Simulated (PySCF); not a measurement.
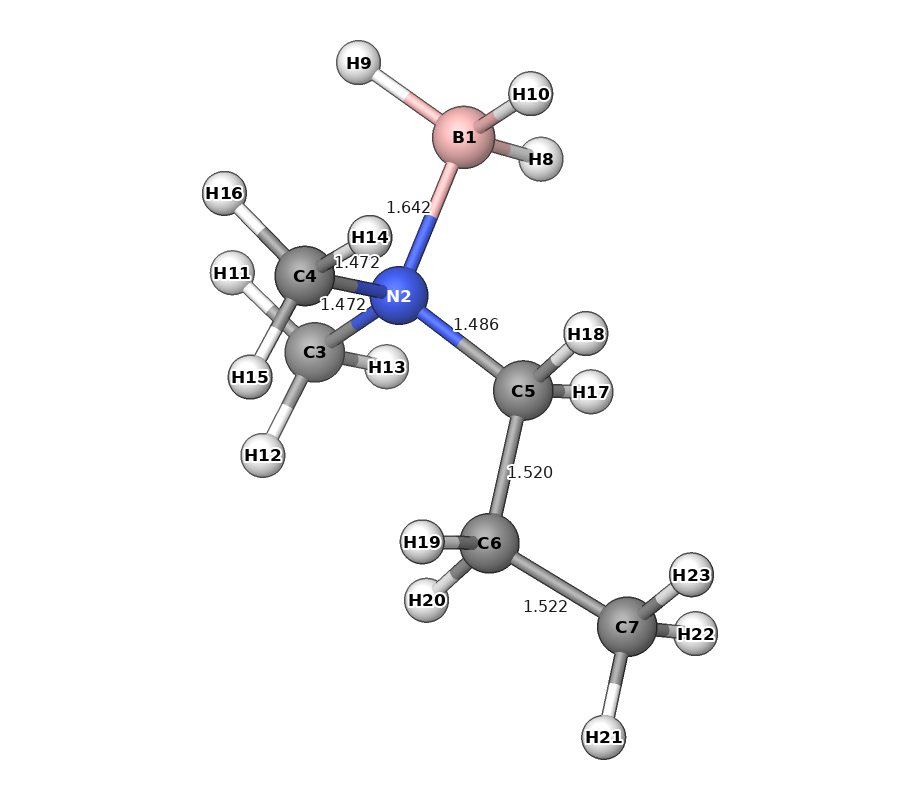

The numbers beside the sticks are distances in Å. Sticks don't show bond order. Computed geometry: PBE0-D3(BJ)/def2-SVP optimisation. No frequency run is at hand to confirm it as a minimum.

Assign a bond order to each marked bond.

B1–N2 single; N2–C3 single; N2–C4 single; N2–C5 single; C5–C6 single; C6–C7 single. This is one Lewis structure.

Give the structure as SMILES.

[BH3-][N+](C)(C)CCC

Timing: the PBE0-D3(BJ)/def2-SVP geometry optimisation behind this (23 atoms in its input) took 58 s of wall time on one thread (processor not recorded).
